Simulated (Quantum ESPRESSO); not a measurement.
Run report: BaHf₂Hg₃, relaxation of cell and atoms

The run: relaxation of cell and atoms of BaHf₂Hg₃ (P6/mmm, 6 atoms in the cell). Method and program: Kohn-Sham DFT of a periodic cell, PBEsol with D3M(BJ), GBRV 1.5 PBEsol (Quantum ESPRESSO 7.5).

The structure was made by swapping elements on the sites of another compound; it need not be a known phase.

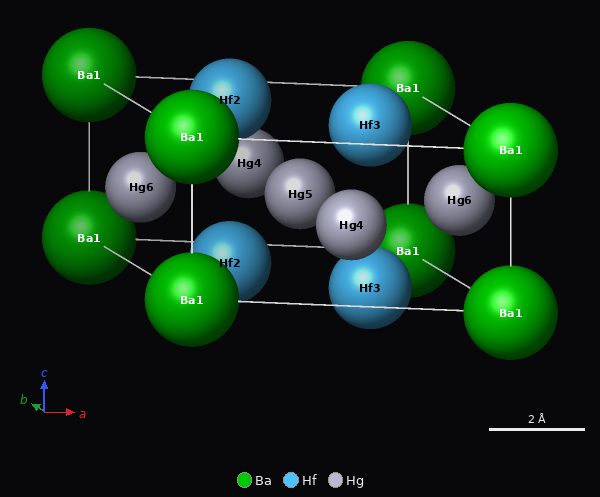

Figure 1. The input geometry (spheres-only view of the cell of the calculation, seen slightly off an axis; atoms are numbered from 1 in the order of the input). An atom can appear more than once, as a periodic image.

## What the run reported

- outcome: refused by the program
- space group (tolerance 0.01 Å): P6/mmm (191)
- hardware: 1 thread of Intel Xeon (Sapphire Rapids), 16 GiB of memory available, shared host

## Diagnosis

The program refused the input: “program stopped due to: functional name unknown”

## The input
```
&CONTROL
  calculation = 'vc-relax'
  prefix = 'pwscf'
  outdir = './tmp'
  pseudo_dir = './pseudo'
  tprnfor = .true.
  tstress = .true.
  disk_io = 'low'
  nstep = 40
  forc_conv_thr = 0.0004
  etot_conv_thr = 1d-05
/
&SYSTEM
  ibrav = 0
  nat = 6
  ntyp = 3
  ecutwfc = 45
  ecutrho = 360
  nbnd = 46
  occupations = 'smearing'
  smearing = 'fd'
  degauss = 0.00734986
  vdw_corr = 'grimme-d3'
  dftd3_version = 6
/
&ELECTRONS
  conv_thr = 1.2d-09
  electron_maxstep = 120
  mixing_beta = 0.5
/
&IONS
  ion_dynamics = 'bfgs'
/
&CELL
  cell_dynamics = 'bfgs'
  press = 0
  press_conv_thr = 0.3
/
ATOMIC_SPECIES
Ba   137.3270 ba_pbesol_v1.uspp.F.UPF
Hf   178.4900 hf_pbesol_v1.uspp.F.UPF
Hg   200.5920 hg_pbesol_v1.uspp.F.UPF
CELL_PARAMETERS angstrom
   6.8525522100    0.0000000000    0.0000000000
  -3.4262761100    5.9344843000    0.0000000000
   0.0000000000    0.0000000000    3.4933860000
ATOMIC_POSITIONS crystal
Ba     0.0000000000    0.0000000000    0.0000000000
Hf     0.3333333300    0.6666666700    0.0000000000
Hf     0.6666666700    0.3333333300    0.0000000000
Hg     0.5000000000    0.0000000000    0.5000000000
Hg     0.5000000000    0.5000000000    0.5000000000
Hg     0.0000000000    0.5000000000    0.5000000000
K_POINTS automatic
2 2 4 0 0 0
```

Launch command:
```bash
OMP_NUM_THREADS=1 pw.x -in pw.in > pw.out
```

## The program's output
```
This program is part of the open-source Quantum ESPRESSO suite
     for quantum simulation of materials; please cite
         "P. Giannozzi et al., J. Phys.:Condens. Matter 21 395502 (2009);
         "P. Giannozzi et al., J. Phys.:Condens. Matter 29 465901 (2017);
         "P. Giannozzi et al., J. Chem. Phys. 152 154105 (2020);
          URL
     in publications or presentations arising from this work. More details at

 program stopped due to: functional name unknown
STOP must stop!
```

Run time: the Quantum ESPRESSO run behind this (6 atoms in its input) lasted 0.29 s of wall time on one thread of Intel Xeon Platinum 8488C (Sapphire Rapids). The machine was shared, so the time is rough.
